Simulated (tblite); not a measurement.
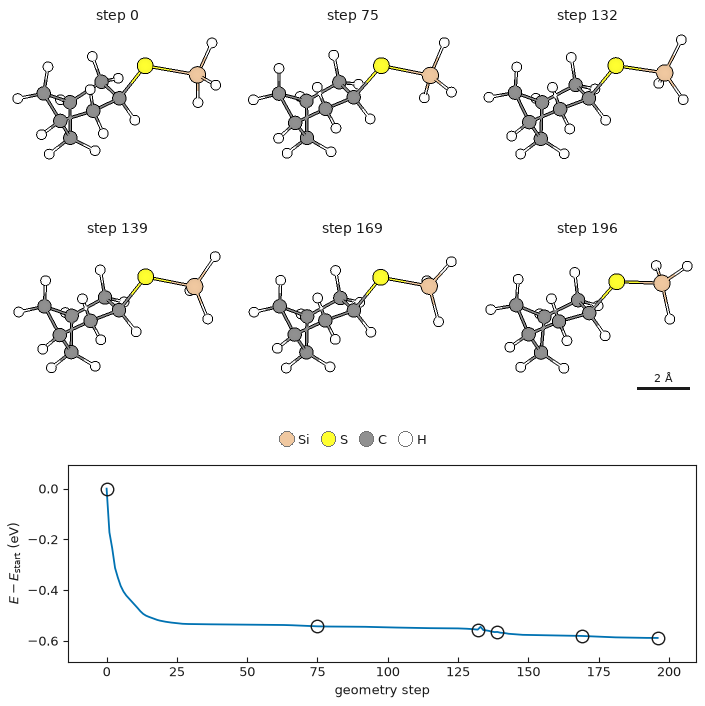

Frames of a relaxation of C7H14SSi, marked on the history of the run. Style: ball-and-stick. Shown from a free direction.

Level of theory: GFN2-xTB geometry optimisation, gas phase (tblite 0.8.0). 

**Describe the path.**

The energy falls by 0.588 eV in 196 geometry steps. The largest move after the best rigid fit is that of an H atom, 2.10 Å. Largest moves by element: H 2.10 Å, Si 0.42 Å, S 0.37 Å, C 0.34 Å. Some distances before and after: C–S 1.805 → 1.843 Å, C–C 1.498 → 1.535 Å, C–H 1.115 → 1.088 Å, C–C 1.511 → 1.528 Å. Among the angles between lasting bonds that change: C–C–H 109.4° → 117.1°, C–C–H 111.4° → 118.1°, C–C–H 117.7° → 111.4°. Among other motions, torsion angles change about S–Si by about 65°, C–S by about 35°. The run took 3.6 s on 1 thread of Arm Neoverse N1 (shared host). From step 0 to 75: an H atom moves most (0.48 Å), energy −0.543 eV. From step 75 to 132: an H atom moves most (0.64 Å), energy −0.013 eV. From step 132 to 139: an H atom moves most (0.35 Å), energy −0.009 eV. From step 139 to 169: an H atom moves most (0.40 Å), energy −0.016 eV. From step 169 to 196: an H atom moves most (0.62 Å), energy −0.008 eV.

```json
{"step": "0", "E − E(0), eV": "0.0000"}
{"step": "1", "E − E(0), eV": "-0.1723"}
{"step": "2", "E − E(0), eV": "-0.2355"}
{"step": "3", "E − E(0), eV": "-0.3124"}
{"step": "4", "E − E(0), eV": "-0.3505"}
{"step": "5", "E − E(0), eV": "-0.3831"}
{"step": "6", "E − E(0), eV": "-0.4055"}
{"step": "7", "E − E(0), eV": "-0.4214"}
{"step": "8", "E − E(0), eV": "-0.4334"}
{"step": "9", "E − E(0), eV": "-0.4457"}
{"step": "10", "E − E(0), eV": "-0.4575"}
{"step": "20", "E − E(0), eV": "-0.5226"}
{"step": "30", "E − E(0), eV": "-0.5337"}
{"step": "39", "E − E(0), eV": "-0.5349"}
{"step": "49", "E − E(0), eV": "-0.5358"}
{"step": "59", "E − E(0), eV": "-0.5369"}
{"step": "69", "E − E(0), eV": "-0.5398"}
{"step": "79", "E − E(0), eV": "-0.5435"}
{"step": "88", "E − E(0), eV": "-0.5441"}
{"step": "98", "E − E(0), eV": "-0.5462"}
{"step": "108", "E − E(0), eV": "-0.5490"}
{"step": "118", "E − E(0), eV": "-0.5501"}
{"step": "127", "E − E(0), eV": "-0.5516"}
{"step": "137", "E − E(0), eV": "-0.5636"}
{"step": "147", "E − E(0), eV": "-0.5753"}
{"step": "157", "E − E(0), eV": "-0.5777"}
{"step": "167", "E − E(0), eV": "-0.5797"}
{"step": "176", "E − E(0), eV": "-0.5843"}
{"step": "186", "E − E(0), eV": "-0.5873"}
{"step": "196", "E − E(0), eV": "-0.5885"}
```
